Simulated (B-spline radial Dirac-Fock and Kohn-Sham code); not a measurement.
The berkelium atom, O1 (5s) edge at 399.0 eV. The calculation used the first Born approximation on oscillator strengths in a Dirac–Hartree–Slater potential with a Latter tail, continuum alone (no white lines or fine structure) (a B-spline radial atomic code).

Before looking at the plot, say what to expect. Its caption: Energy-differential cross section of an inner-shell edge in electron energy loss, for the beam voltage and collection angle in the key.

The spectrum shows a saw-tooth edge that is largest at threshold: 1.8 b/eV just above threshold, 1.8 b/eV at most and 0.28 b/eV 300 eV higher, for 80 kV, 5 mrad. Integrated over the first 100 eV that is 119 b.

The result:

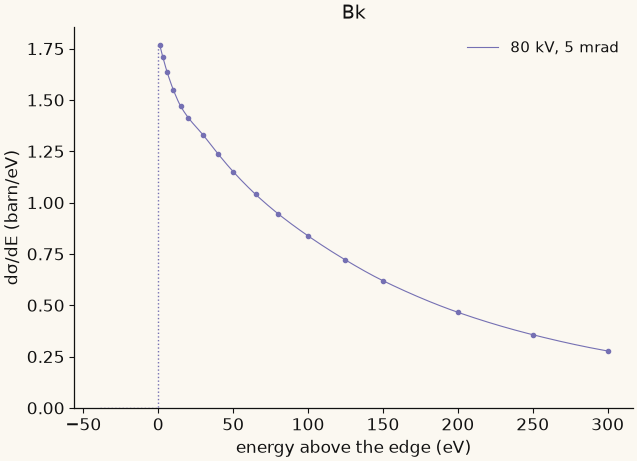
